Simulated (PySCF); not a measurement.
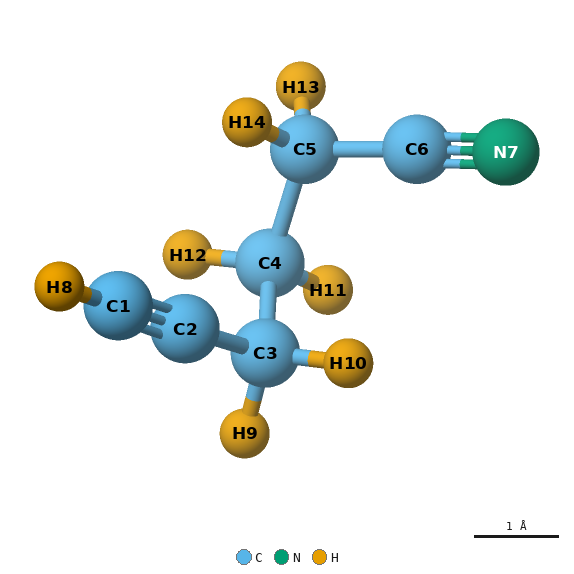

Orthographic view with a scale bar. The computed structure is the end point of a PBE0-D3(BJ)/def2-SVP optimisation. No frequency run is at hand to confirm it as a minimum.

Give an XYZ file in the frame of the picture: x to the right, y up, z towards the viewer, origin at the mean of the atomic positions.

```xyz
14
C6H7N
C   -1.83  -0.64   1.92
C   -1.02  -0.91   1.06
C   -0.06  -1.21   0.01
C    0.00  -0.13  -1.08
C    0.42   1.24  -0.54
C    1.77   1.25   0.01
N    2.84   1.21   0.44
H   -2.54  -0.41   2.69
H   -0.31  -2.18  -0.46
H    0.94  -1.33   0.46
H    0.70  -0.45  -1.87
H   -0.99  -0.02  -1.55
H    0.37   2.00  -1.34
H   -0.28   1.57   0.25
```

The PBE0-D3(BJ)/def2-SVP geometry optimisation behind this (14 atoms in its input) took 36 s (wall time) on one thread (processor not recorded).
